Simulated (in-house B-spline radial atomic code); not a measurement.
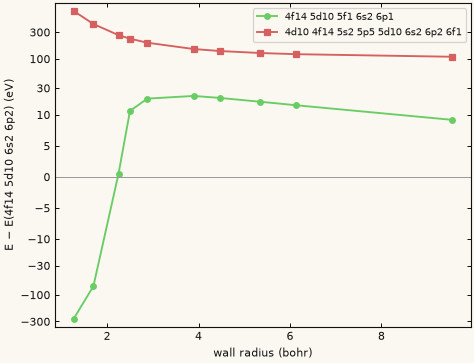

The neutral lead atom in the configuration [Xe] 4f14 5d10 6s2 6p2 (high spin). It is put inside a hard spherical wall of varying radius. Method: scalar-relativistic (spin-free one-electron X2C) Hartree-Fock, spin-polarised, average of configuration, Fermi nucleus, hard spherical wall, basis-set limit; computed with an in-house B-spline radial code. The plot shows the energy of other fillings against the starting one at the same radius, on a scale that is linear within ±10 eV and logarithmic beyond.

Which of the fillings is lower at each radius?

Against 4f14 5d10 6s2 6p2: 4f14 5d10 5f1 6s2 6p1 lies 9.18 eV above it at 9.54 bohr and crosses it between 2.25 and 1.7 bohr, ending at −267.4 eV at 1.27 bohr; 4d10 4f14 5s2 5p5 5d10 6s2 6p2 6f1 lies 108.9 eV above it at 9.54 bohr and never crosses it, ending at 715.9 eV at 1.27 bohr. At the tightest wall the lowest of the fillings run is 4f14 5d10 5f1 6s2 6p1; others weren't tried.

Time and hardware: 30 timed runs behind this needed 0.25 to 0.43 s of wall time each (median 0.32 s), on one thread (processor not recorded).
